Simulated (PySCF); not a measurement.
**F$_{2}$GeH$_{4}$P$_{2}$ (GeH3PHPF2): density, localisation and related maps**

```
atom    x (Å)    y (Å)    z (Å)
   F   3.1058   0.2513   0.8694
   P   1.5709   0.0749   1.3328
   F   1.3872  -1.4734   0.8841
   P   0.5893   0.9860  -0.4572
  Ge  -1.3554  -0.2864  -0.2314
   H   0.0831   2.0719   0.3256
   H  -2.4980   0.5563  -0.8201
   H  -1.1613  -1.5733  -1.0409
   H  -1.6595  -0.6235   1.2401
```

Geometry: PBE0-D3(BJ)/def2-SVP.

Computed with PySCF, B3LYP/def2-SVPD, SCF density, gas phase.

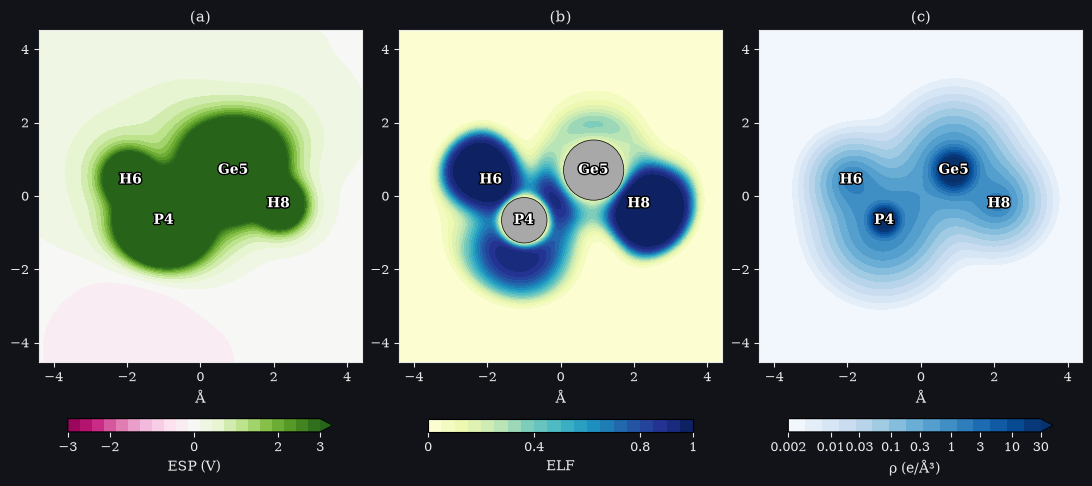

Figure 1. (a) molecular electrostatic potential; (b) ELF; (c) total electron density on the plane of atoms Ge5, P4 and H6. Grey discs cover the atomic cores in the ELF map.

> Describe what can be read from this map.

- The section cuts through P, Ge and H sites.
- Ge–P (2.33 Å): the density is about 0.63 e/Å³ at the midpoint; the ELF peaks at about 0.90 between the atoms (a shared electron pair).
- P–H (1.43 Å): ρ at the midpoint is about 1 e/Å³; the ELF climbs to about 1 towards the hydrogen, as it does in any bond to H.
- Ge–H (1.53 Å): the density is about 1.1 e/Å³ at the midpoint; the ELF climbs to about 1 towards the hydrogen.
- The ELF also peaks beside P4, away from the bonds: lone-pair regions.
- In this plane, outside the dense part of the molecule, the potential is most negative (−0.4 V) near P4.

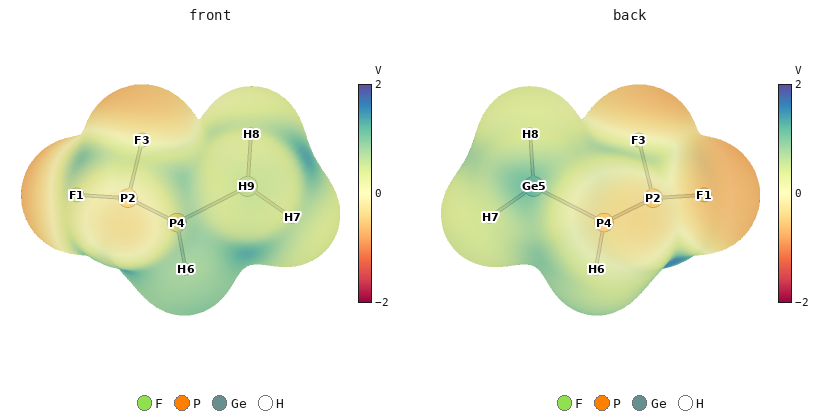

Figure 2. The molecular electrostatic potential painted on the density surface at 0.002 e/bohr³, seen from the front and from behind; red is negative and blue positive.

> Describe the electrostatic potential map.

The most negative region (about −0.7 V) lies over F1, the most positive (about +1.6 V) over P2.

Run time: the TDDFT B3LYP/def2-SVPD run behind this (9 atoms in its input) took 21 s of wall time on one thread of Arm Neoverse V2, with a peak memory of 0.79 GiB. The host was shared with other jobs, which can slow a run.
